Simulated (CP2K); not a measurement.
# 1,4-cyclohexadiene: bond lengths and angles

1,4-cyclohexadiene (C₆H₈), its geometry optimised with PBE in CP2K. Hydrogen atoms carry no label.

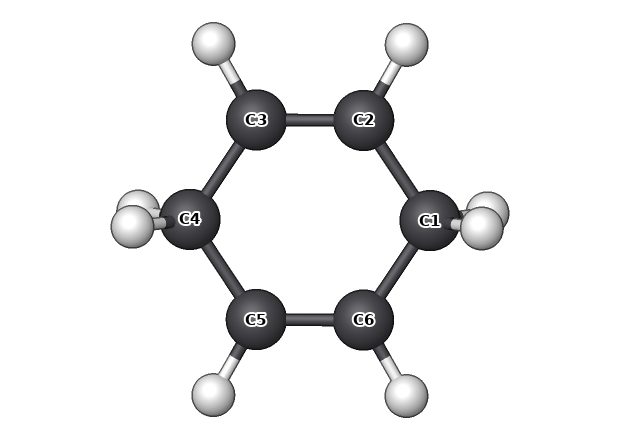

All atoms other than hydrogen lie in one plane, to within 0.01 Å. Among the bonds without hydrogen the shortest is a C–C bond with 1.339 Å, the longest a C–C bond with 1.504 Å. As a rule a carbon–carbon single bond measures about 1.54 Å, a double bond 1.34 Å and a triple bond 1.20 Å, so the lengths tell the bonds apart.

```
 bond  length (Å)
C1–C2       1.503
C1–C6       1.504
C2–C3       1.339
C3–C4       1.504
C4–C5       1.503
C5–C6       1.339
```

```
   angle  degrees
C2–C1–C6    112.9
C1–C2–C3    123.5
C2–C3–C4    123.5
C3–C4–C5    112.9
C4–C5–C6    123.5
C1–C6–C5    123.5
```

The run (CP2K, relaxation, PBE, C6H8, 14 atoms, basis TZV2P-MOLOPT) took 48 s on 2 threads of Arm Neoverse V2, shared host.
